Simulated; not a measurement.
Geometry relaxation of Ge2H5Cl2OF (part 1 of 2)

- system: Ge2H5Cl2OF
- method: RHF/def2-SVP

It belongs to a series of runs on one base structure; here: end point B relaxed. Figures and captions count atoms from 1; the log counts them from 0 in places.

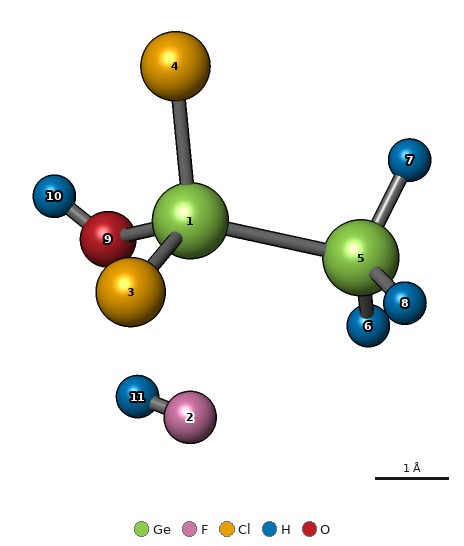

Fig. 1: The structure as given in the input (ball-and-stick view, seen at a tilt; atoms are numbered from 1 in the order of the input). Sticks mark near contacts. Bond lengths as drawn: Cl–Ge 2.16 to 2.18 Å, F–H 0.91 Å, Ge–Ge 2.45 Å, Ge–H 1.52 to 1.53 Å, Ge–O 1.77 Å and H–O 0.95 Å.

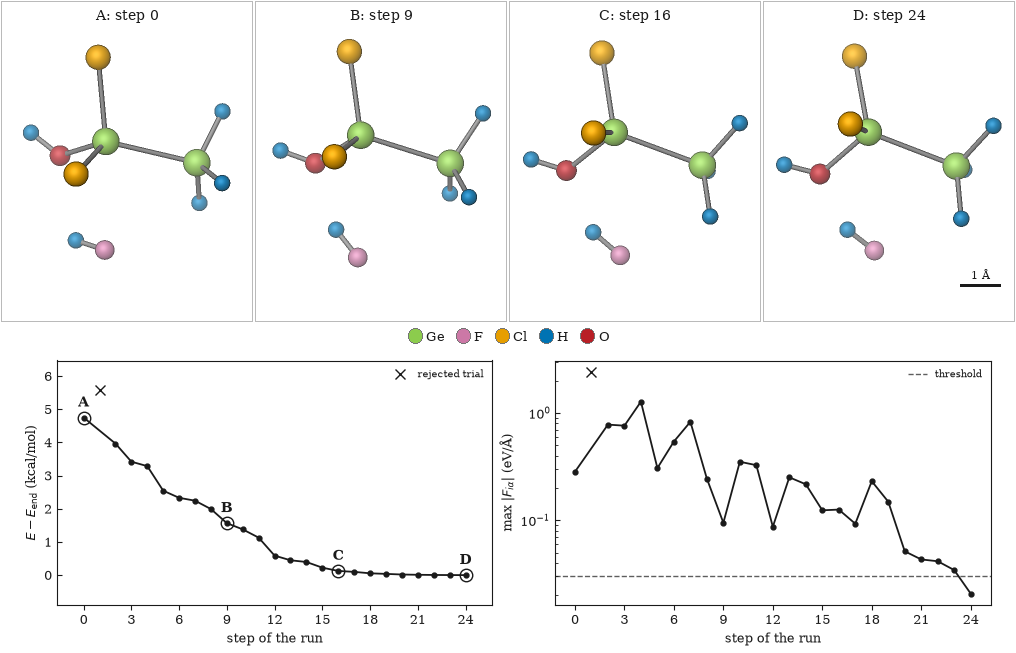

Fig. 2: Frames of the relaxation (ball-and-stick view, seen at a tilt) above the curves, on which the letters mark them (the first geometry is step 0 here and step 1 in the log).

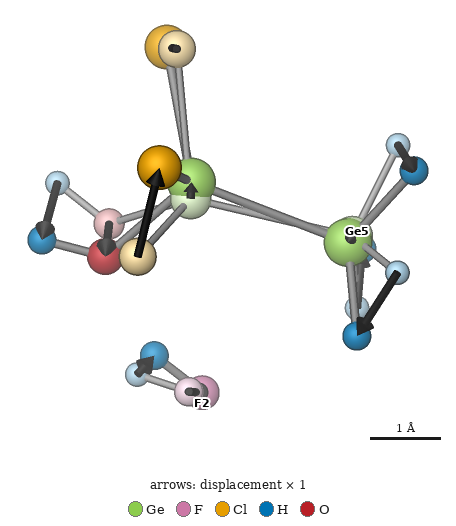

Fig. 3: Start (faint) and end (solid) with the displacements as black arrows, at true length (ball-and-stick view, seen at a tilt). The two geometries are laid on each other by the best rigid fit. Cl3 moves most after the best rigid fit: 1.35 Å. By element the largest moves are Cl 1.35 Å, H 1.25 Å, F 0.95 Å, O 0.78 Å, Ge 0.24 Å. Among the contacts that change: Ge1–Cl4 2.177 → 2.161 Å, Ge5–H8 1.529 → 1.523 Å. Among the angles that change: Ge5–Ge1–O9 115.5° → 111.3°, Cl4–Ge1–Ge5 109.5° → 113.5°, Cl4–Ge1–O9 103.5° → 106.0°. After 24 geometry steps the energy has fallen by 4.75 kcal/mol. Largest force component: 0.28 eV/Å at the start, 0.021 eV/Å at the end. The line search rejected the trial step at point 1 (counted from 0) and went back. (Atoms are counted from 1 in the order of the input.)

These pictures come from the run below.

## Input
```yaml
crystal:
  periodic: [false, false, false]
  atoms:
    - { symbol: Ge, position_ang: [-0.731084, 0.111028, -0.407545] }
    - { symbol: F, position_ang: [-0.296209, -1.359785, 2.039573] }
    - { symbol: Cl, position_ang: [1.299867, 0.744246, -0.031778] }
    - { symbol: Cl, position_ang: [-1.378453, 1.365987, -2.065043] }
    - { symbol: Ge, position_ang: [-1.008455, -2.243391, -1.010363] }
    - { symbol: H, position_ang: [-1.601084, -3.026158, 0.155147] }
    - { symbol: H, position_ang: [-1.960116, -2.26538, -2.209152] }
    - { symbol: H, position_ang: [0.366774, -2.776928, -1.411143] }
    - { symbol: O, position_ang: [-1.720422, 0.671374, 0.945169] }
    - { symbol: H, position_ang: [-2.021448, 1.56986, 0.905886] }
    - { symbol: H, position_ang: [-0.81847, -0.710153, 2.405948] }
basis:
  gaussian: { orbitals: def2-SVP }
hamiltonian:
  xc: hf
relax:
  f_tol: 0.03
  max_steps: 50
```

Run as:
```bash
dft run input.yaml --threads 4 --pin off --max-ram 5120MiB --backend cpu --events-out ev --progress --plain --runs-dir out
```

## What the program printed
```
The last accepted step is kept in [file] (removed where the run ends without a failure and the disk answers)
Engine: dft, x86_64-unknown-linux-gnu
Functional definition: HF
  exchange = exact_x
  correlation = 0
1571 factors; integrals over basis functions are off by at most 2.7e-4 eV
mean field evaluation 1: about -142750.1799 eV, gradient 4.2e1 eV
mean field evaluation 2: about -142750.2340 eV, gradient 4.2e1 eV
mean field evaluation 4: about -142754.0283 eV, gradient 3.4e0 eV
mean field evaluation 8: about -142754.0758 eV, gradient 3.0e-4 eV
mean field -142754.07581580 eV, -5246.1155240429 hartree, gradient 1.2e-5 eV, S^2 0.000000; 0 other end points of the search recorded, 0 dependent functions left out
the calculation of the forces begins
reference -142754.07581580 eV, -5246.1155240429 hartree; 60, 60 occupied and 93, 93 virtual orbitals, 1571 factors
relax step   1: F+E_penalty+E_count = -142754.07581580 eV  Δ(F+E_penalty+E_count) = +0.000e0 eV  max|allowed force component| = 2.832e-1 eV/Å  Δτ_max = 0.0000 Å  (35 SCF iters, accepted)
these checks for a lower state are left out or cut short: starts, cluster_reference, orbital_swaps, neighbouring_geometries, increment
1571 factors; integrals over basis functions are off by at most 3.4e-4 eV
mean field evaluation 16: about -142754.0399 eV, gradient 2.7e-3 eV
mean field -142754.03989019 eV, -5246.1142038007 hartree, gradient 2.1e-5 eV, S^2 0.000000; 0 other end points of the search recorded, 0 dependent functions left out
[... from here on the field's lines of each further geometry are left out, up to the last ...]
relax step   2: F+E_penalty+E_count = -142754.03989019 eV  Δ(F+E_penalty+E_count) = +3.593e-2 eV  max|allowed force component| = 2.431e0 eV/Å  Δτ_max = 0.1938 Å  (33 SCF iters, rejected (line search))
relax step   3: F+E_penalty+E_count = -142754.10982866 eV  Δ(F+E_penalty+E_count) = -3.401e-2 eV  max|allowed force component| = 7.790e-1 eV/Å  Δτ_max = 0.0948 Å  (33 SCF iters, accepted)
relax step   4: F+E_penalty+E_count = -142754.13349329 eV  Δ(F+E_penalty+E_count) = -2.366e-2 eV  max|allowed force component| = 7.614e-1 eV/Å  Δτ_max = 0.0771 Å  (34 SCF iters, accepted)
relax step   5: F+E_penalty+E_count = -142754.13930041 eV  Δ(F+E_penalty+E_count) = -5.807e-3 eV  max|allowed force component| = 1.275e0 eV/Å  Δτ_max = 0.1363 Å  (33 SCF iters, accepted)
relax step   6: F+E_penalty+E_count = -142754.17140830 eV  Δ(F+E_penalty+E_count) = -3.211e-2 eV  max|allowed force component| = 3.066e-1 eV/Å  Δτ_max = 0.2000 Å  (33 SCF iters, accepted)
relax step   7: F+E_penalty+E_count = -142754.18071655 eV  Δ(F+E_penalty+E_count) = -9.308e-3 eV  max|allowed force component| = 5.417e-1 eV/Å  Δτ_max = 0.1022 Å  (33 SCF iters, accepted)
relax step   8: F+E_penalty+E_count = -142754.18447477 eV  Δ(F+E_penalty+E_count) = -3.758e-3 eV  max|allowed force component| = 8.275e-1 eV/Å  Δτ_max = 0.1995 Å  (33 SCF iters, accepted)
relax step   9: F+E_penalty+E_count = -142754.19541687 eV  Δ(F+E_penalty+E_count) = -1.094e-2 eV  max|allowed force component| = 2.442e-1 eV/Å  Δτ_max = 0.0596 Å  (34 SCF iters, accepted)
relax step  10: F+E_penalty+E_count = -142754.21384297 eV  Δ(F+E_penalty+E_count) = -1.843e-2 eV  max|allowed force component| = 9.470e-2 eV/Å  Δτ_max = 0.2000 Å  (33 SCF iters, accepted)
relax step  11: F+E_penalty+E_count = -142754.22198633 eV  Δ(F+E_penalty+E_count) = -8.143e-3 eV  max|allowed force component| = 3.509e-1 eV/Å  Δτ_max = 0.1901 Å  (33 SCF iters, accepted)
relax step  12: F+E_penalty+E_count = -142754.23279159 eV  Δ(F+E_penalty+E_count) = -1.081e-2 eV  max|allowed force component| = 3.261e-1 eV/Å  Δτ_max = 0.0841 Å  (34 SCF iters, accepted)
relax step  13: F+E_penalty+E_count = -142754.25628416 eV  Δ(F+E_penalty+E_count) = -2.349e-2 eV  max|allowed force component| = 8.701e-2 eV/Å  Δτ_max = 0.1957 Å  (33 SCF iters, accepted)
relax step  14: F+E_penalty+E_count = -142754.26238702 eV  Δ(F+E_penalty+E_count) = -6.103e-3 eV  max|allowed force component| = 2.514e-1 eV/Å  Δτ_max = 0.1951 Å  (33 SCF iters, accepted)
relax step  15: F+E_penalty+E_count = -142754.26461981 eV  Δ(F+E_penalty+E_count) = -2.233e-3 eV  max|allowed force component| = 2.164e-1 eV/Å  Δτ_max = 0.0563 Å  (34 SCF iters, accepted)
relax step  16: F+E_penalty+E_count = -142754.27202968 eV  Δ(F+E_penalty+E_count) = -7.410e-3 eV  max|allowed force component| = 1.238e-1 eV/Å  Δτ_max = 0.2000 Å  (33 SCF iters, accepted)
relax step  17: F+E_penalty+E_count = -142754.27630770 eV  Δ(F+E_penalty+E_count) = -4.278e-3 eV  max|allowed force component| = 1.257e-1 eV/Å  Δτ_max = 0.0415 Å  (34 SCF iters, accepted)
relax step  18: F+E_penalty+E_count = -142754.27753529 eV  Δ(F+E_penalty+E_count) = -1.228e-3 eV  max|allowed force component| = 9.283e-2 eV/Å  Δτ_max = 0.0233 Å  (35 SCF iters, accepted)
relax step  19: F+E_penalty+E_count = -142754.27941621 eV  Δ(F+E_penalty+E_count) = -1.881e-3 eV  max|allowed force component| = 2.311e-1 eV/Å  Δτ_max = 0.0847 Å  (34 SCF iters, accepted)
relax step  20: F+E_penalty+E_count = -142754.28017737 eV  Δ(F+E_penalty+E_count) = -7.612e-4 eV  max|allowed force component| = 1.488e-1 eV/Å  Δτ_max = 0.0481 Å  (35 SCF iters, accepted)
relax step  21: F+E_penalty+E_count = -142754.28098743 eV  Δ(F+E_penalty+E_count) = -8.101e-4 eV  max|allowed force component| = 5.134e-2 eV/Å  Δτ_max = 0.0575 Å  (34 SCF iters, accepted)
relax step  22: F+E_penalty+E_count = -142754.28135103 eV  Δ(F+E_penalty+E_count) = -3.636e-4 eV  max|allowed force component| = 4.311e-2 eV/Å  Δτ_max = 0.0215 Å  (35 SCF iters, accepted)
relax step  23: F+E_penalty+E_count = -142754.28158826 eV  Δ(F+E_penalty+E_count) = -2.372e-4 eV  max|allowed force component| = 4.148e-2 eV/Å  Δτ_max = 0.0314 Å  (35 SCF iters, accepted)
relax step  24: F+E_penalty+E_count = -142754.28171256 eV  Δ(F+E_penalty+E_count) = -1.243e-4 eV  max|allowed force component| = 3.431e-2 eV/Å  Δτ_max = 0.0247 Å  (35 SCF iters, accepted)
the calculation of the forces begins
reference -142754.28178517 eV, -5246.1230932774 hartree; 60, 60 occupied and 93, 93 virtual orbitals, 1571 factors
relax step  25: F+E_penalty+E_count = -142754.28178517 eV  Δ(F+E_penalty+E_count) = -7.261e-5 eV  max|allowed force component| = 2.070e-2 eV/Å  Δτ_max = 0.0109 Å  (36 SCF iters, accepted)
1571 factors; integrals over basis functions are off by at most 3.6e-4 eV
mean field evaluation 192: about -142754.2818 eV, gradient 1.1e-5 eV
mean field -142754.28178517 eV, -5246.1230932774 hartree, gradient 3.6e-5 eV, S^2 0.000000; 1 other end points of the search recorded, 0 dependent functions left out
the calculation of the forces begins
reference -142754.28178517 eV, -5246.1230932774 hartree; 60, 60 occupied and 93, 93 virtual orbitals, 1571 factors
Total energy: -142754.28178517 eV, -5246.1230932774 hartree
Atom 0 at    -0.810672     0.217211    -0.600307 Å, force     0.000664     0.010305     0.020702 eV/Å
Atom 1 at    -1.135196    -1.730210     2.283411 Å, force     0.001082     0.018527    -0.001769 eV/Å
Atom 2 at     1.025295     1.125876    -1.288067 Å, force    -0.002767     0.001418     0.000018 eV/Å
Atom 3 at    -2.410253     1.285759    -1.584477 Å, force     0.001829    -0.000940     0.000358 eV/Å
Atom 4 at    -0.888713    -2.203966    -0.957855 Å, force     0.001496    -0.004924    -0.004673 eV/Å
Atom 5 at    -2.225619    -2.718471    -0.440168 Å, force     0.000612     0.000540    -0.002070 eV/Å
Atom 6 at    -0.780829    -2.389202    -2.473768 Å, force     0.000163    -0.000763     0.006825 eV/Å
Atom 7 at     0.306516    -2.826193    -0.247093 Å, force    -0.004416     0.001715    -0.001693 eV/Å
Atom 8 at    -0.940690     0.618730     1.117457 Å, force    -0.000359    -0.008418    -0.003458 eV/Å
Atom 9 at    -0.922314     1.530970     1.373966 Å, force     0.000804    -0.003703    -0.010269 eV/Å
Atom 10 at    -1.086626    -0.829805     2.133601 Å, force     0.000893    -0.013756    -0.003972 eV/Å
Dipole moment:     0.003133     0.042116    -0.055595 e Å
```

## Trajectory as extended XYZ (Å, eV, eV/Å), 25 frames, from step=1 to step=25
```
11
Properties=species:S:1:pos:R:3:forces:R:3 step=1 energy=-142754.07582
Ge   -0.7311    0.1110   -0.4075   -0.1043   0.2616  -0.0592
F    -0.2962   -1.3598    2.0396   -0.0808   0.0725   0.2832
Cl    1.2999    0.7442   -0.0318   -0.0164  -0.0398   0.0020
Cl   -1.3785    1.3660   -2.0650   -0.0216   0.0081  -0.0178
Ge   -1.0085   -2.2434   -1.0104   -0.0127  -0.0280  -0.0046
H    -1.6011   -3.0262    0.1551    0.0001   0.0113  -0.0073
H    -1.9601   -2.2654   -2.2092    0.0158  -0.0025  -0.0079
H     0.3668   -2.7769   -1.4111   -0.0077   0.0026   0.0265
O    -1.7204    0.6714    0.9452    0.1145  -0.1540   0.0371
H    -2.0214    1.5699    0.9059    0.0592  -0.0737  -0.0270
H    -0.8185   -0.7102    2.4059    0.0538  -0.0582  -0.2249
11
Properties=species:S:1:pos:R:3:forces:R:3 step=2 energy=-142754.03989 accepted=F
Ge   -0.7323    0.1366   -0.4589    0.1406  -0.0671  -0.1107
F    -0.2777   -1.3895    2.2302   -2.0175   2.4310   0.2165
Cl    1.3034    0.7431   -0.0708   -0.0619   0.0025  -0.0533
Cl   -1.3974    1.3963   -2.1053   -0.0257  -0.0396   0.2107
Ge   -1.0118   -2.2328   -1.0190    0.0416  -0.0410  -0.0268
H    -1.6086   -3.0105    0.1476   -0.0080   0.0671   0.0213
H    -1.9558   -2.2613   -2.2232    0.0051  -0.0144  -0.0155
H     0.3653   -2.7719   -1.4033   -0.0063   0.0075   0.0071
O    -1.6716    0.6092    0.9624   -0.0073   0.0545  -0.0742
H    -1.9976    1.5006    0.9666    0.0376  -0.0752   0.1151
H    -0.8850   -0.6392    2.2904    1.9017  -2.3253  -0.2903
11
Properties=species:S:1:pos:R:3:forces:R:3 step=3 energy=-142754.10983
Ge   -0.7307    0.1219   -0.4302    0.0057   0.0705  -0.0945
F    -0.2987   -1.3762    2.1199   -0.6242   0.7790   0.3597
Cl    1.3015    0.7414   -0.0469   -0.0199  -0.0120  -0.0251
Cl   -1.3936    1.3824   -2.0741   -0.0242   0.0041   0.0594
Ge   -1.0078   -2.2406   -1.0133    0.0071  -0.0190  -0.0022
H    -1.6030   -3.0161    0.1555   -0.0042   0.0300  -0.0006
H    -1.9555   -2.2672   -2.2149    0.0113  -0.0075  -0.0113
H     0.3684   -2.7767   -1.4051   -0.0034   0.0024   0.0171
O    -1.6953    0.6397    0.9564    0.0686  -0.0901   0.0087
H    -2.0041    1.5359    0.9397    0.0287  -0.0299   0.0398
H    -0.8501   -0.6638    2.3296    0.5545  -0.7274  -0.3510
11
Properties=species:S:1:pos:R:3:forces:R:3 step=4 energy=-142754.13349
Ge   -0.7263    0.1201   -0.4466    0.0797  -0.0151  -0.0975
F    -0.3356   -1.3453    2.1729   -0.5886   0.7444   0.2634
Cl    1.3076    0.7392   -0.0746   -0.0261  -0.0038  -0.0353
Cl   -1.4101    1.3921   -2.0722   -0.0320  -0.0088   0.1223
Ge   -1.0035   -2.2434   -1.0237    0.0122  -0.0258  -0.0125
H    -1.5995   -3.0129    0.1486   -0.0006   0.0345   0.0044
H    -1.9509   -2.2727   -2.2255    0.0121  -0.0101  -0.0105
H     0.3732   -2.7798   -1.4127   -0.0041  -0.0016   0.0139
O    -1.6661    0.5984    0.9720   -0.0231   0.0781  -0.0332
H    -1.9688    1.4967    0.9903    0.0152  -0.0304   0.0535
H    -0.8891   -0.6117    2.2882    0.5554  -0.7614  -0.2685
11
Properties=species:S:1:pos:R:3:forces:R:3 step=5 energy=-142754.13930
Ge   -0.7123    0.1081   -0.4638   -0.0332   0.3260  -0.1598
F    -0.3960   -1.3513    2.2950   -1.0458   1.2745  -0.1849
Cl    1.3267    0.7434   -0.1558   -0.0456  -0.0452  -0.0114
Cl   -1.4945    1.4407   -1.9947    0.0508  -0.1075  -0.0188
Ge   -0.9829   -2.2582   -1.0332   -0.0122  -0.0748  -0.0244
H    -1.5836   -3.0084    0.1487   -0.0011   0.0350   0.0066
H    -1.9253   -2.2959   -2.2388    0.0163   0.0050   0.0075
H     0.3944   -2.7996   -1.4114   -0.0029   0.0215   0.0243
O    -1.6348    0.6013    0.9625    0.0724  -0.1451   0.1503
H    -1.8900    1.5146    1.0074    0.0395  -0.1019   0.0340
H    -0.9709   -0.6141    2.2007    0.9618  -1.1876   0.1765
11
Properties=species:S:1:pos:R:3:forces:R:3 step=6 energy=-142754.17141
Ge   -0.6889    0.1606   -0.5323   -0.1208  -0.1417   0.1871
F    -0.5137   -1.4195    2.4415   -0.2671   0.3066  -0.0815
Cl    1.3685    0.7714   -0.3340   -0.0454   0.0372   0.0513
Cl   -1.5416    1.4480   -2.0456   -0.0331   0.0419   0.0149
Ge   -0.9671   -2.2253   -1.0384    0.0071   0.0420   0.0151
H    -1.5784   -2.9213    0.1717    0.0077   0.0167  -0.0168
H    -1.9047   -2.2978   -2.2447    0.0143  -0.0188  -0.0151
H     0.4145   -2.7743   -1.3831    0.0017  -0.0314   0.0001
O    -1.5458    0.5713    0.9697    0.1456  -0.0544  -0.2098
H    -1.8740    1.4562    1.0495    0.0254   0.0395   0.0570
H    -1.0379   -0.6889    2.2625    0.2645  -0.2377  -0.0023
11
Properties=species:S:1:pos:R:3:forces:R:3 step=7 energy=-142754.18072
Ge   -0.7138    0.1381   -0.5238   -0.0402   0.0726   0.0724
F    -0.5914   -1.4279    2.3959   -0.2146   0.5393  -0.0831
Cl    1.3276    0.7891   -0.2987    0.0480   0.0016  -0.0023
Cl   -1.5762    1.4432   -2.0193   -0.0219  -0.0149  -0.0096
Ge   -0.9568   -2.2458   -1.0463   -0.0541  -0.0463   0.0332
H    -1.5686   -2.9410    0.1629   -0.0040   0.0025  -0.0240
H    -1.8858   -2.3264   -2.2590    0.0128   0.0031  -0.0085
H     0.4253   -2.7980   -1.3864    0.0098   0.0309   0.0147
O    -1.5434    0.5773    0.9809   -0.0221   0.2180  -0.0395
H    -1.7868    1.4918    1.0894    0.0890  -0.2650  -0.0147
H    -0.9991   -0.6196    2.2210    0.1972  -0.5417   0.0612
```

Cost: the run behind this (11 atoms in its input) took 42 s of wall time on 4 threads of Intel Xeon 6975P-C (Granite Rapids), with a peak memory of 0.56 GiB. The host was shared with other jobs. The program was a development build.
